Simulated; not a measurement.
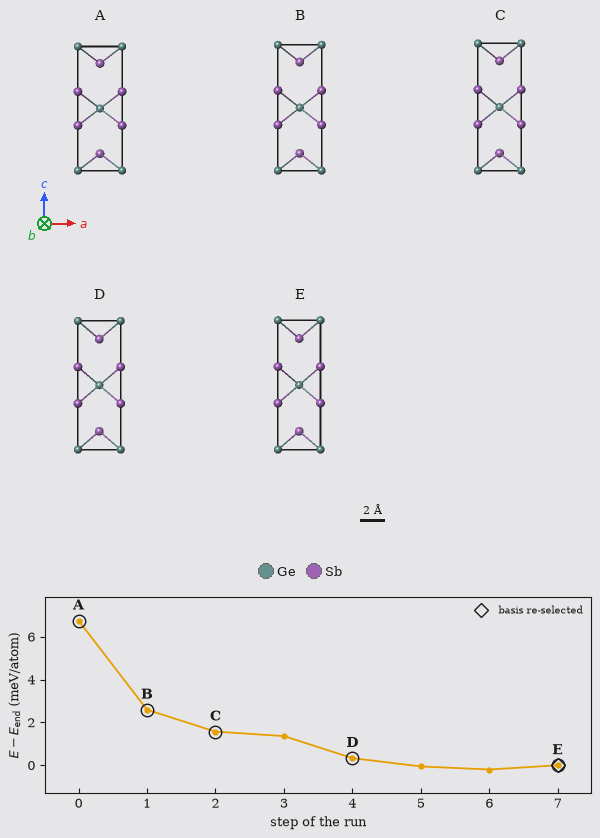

Frames of a relaxation of a crystal of GeSb2 (built on the MoSi2 (C11b)_139 type), marked on the history of the run. A ball-and-stick model of the conventional cell (2 times the calculation's cell), seen along the b axis. Lengths and directions refer to the drawn axes.

Case: MoSi2 (C11b) type (I4/mmm, No. 139).

Computed with DFT PBE, scalar-relativistic, plane waves, PAW.

Input file:
```yaml
crystal:
  lattice:
    - [-1.9109397958, 1.9109397958, 5.3633185624]
    - [1.9109397958, -1.9109397958, 5.3633185624]
    - [1.9109397958, 1.9109397958, -5.3633185624]
  atoms:
    - { symbol: Ge, position: [0.0, 0.0, 0.0] }
    - { symbol: Sb, position: [0.6363781893, 0.6363781893, 0.0] }
    - { symbol: Sb, position: [0.3636218107, 0.3636218107, 0.0] }
basis:
  ecutwfc: 420
kpoints:
  mp_grid: { grid: [18, 18, 18] }
hamiltonian:
  xc: pbe
scf:
  occupations: { method: gaussian, width: 0.1 }
output:
  forces: true
  stress: true
  eigenvalues: true
relax:
  adjacent_minimum: "off"
  f_tol: 0.01
  max_steps: 80
  cell: { stress_tol: 0.05 }
```

Command:
```bash
dft run input.yaml --threads 1 --pin off --max-ram 2560MiB --backend cpu --events-out ev --progress --plain --runs-dir out
```

### Describe the path.

Over 6 accepted moves (7 points after the start) the energy falls by 6.8 meV per atom. The largest force component goes from 0.068 to 0.00052 eV/Å. Pressure: −0.25 GPa at the start and −0.01 GPa at the end. The SCF was repeated once at an unchanged geometry on a basis and grid sized afresh for the cell, which shifted the energy by 0.2 meV per atom at most. The largest moves relative to the cell, 0.056 Å, are those of Sb2 and Sb3. Sb2 goes along +c. Ge stays in place. Cell: a = b 3.822 → 3.682 Å (−3.7 %), c 10.727 → 11.184 Å (+4.3 %). Volume −3.2 %. Near-neighbour distances that change, for instance: Sb2–Sb3 2.926 → 3.162 Å, Ge1–Sb2 3.073 → 3.046 Å. Among the angles between lasting bonds that change: Ge1–Sb3–Ge1 123.1° → 117.5°, Ge1–Sb3–Sb2 61.6° → 58.7°, Ge1–Sb3–Ge1 76.9° → 74.4°. The space group stays I4/mmm (No. 139). The run took 6 min on 1 thread of AMD EPYC 7R43 64-Core Processor (Zen 3) (shared host), peak memory 1 GiB. Energy changes below include the shifts from bases selected anew. From step 0 to 1: volume −0.9 %, energy −4.2 meV per atom. From step 1 to 2: volume −0.8 %, energy −1.0 meV per atom. From step 2 to 4: Sb atoms move most (0.05 Å), volume −1.1 %, energy −1.2 meV per atom. From step 4 to 7: volume −0.6 %, energy −0.3 meV per atom.

| step | E − E(0), meV/atom | largest force component, eV/Å | pressure, GPa | volume, Å³/atom | note |
| --- | --- | --- | --- | --- | --- |
| 0 | 0.00 | 0.0680 | -0.25 | 26.114 |  |
| 1 | -4.16 | 0.0289 | -0.11 | 25.881 |  |
| 2 | -5.19 | 0.0412 | 0.12 | 25.681 |  |
| 3 | -5.39 | 0.0368 | -0.56 | 25.670 |  |
| 4 | -6.42 | 0.0483 | -0.45 | 25.409 |  |
| 5 | -6.81 | 0.0024 | 0.21 | 25.111 |  |
| 6 | -6.95 | 0.0006 | -0.01 | 25.267 |  |
| 7 | -6.76 | 0.0005 | -0.01 | 25.267 | same geometry, new basis |
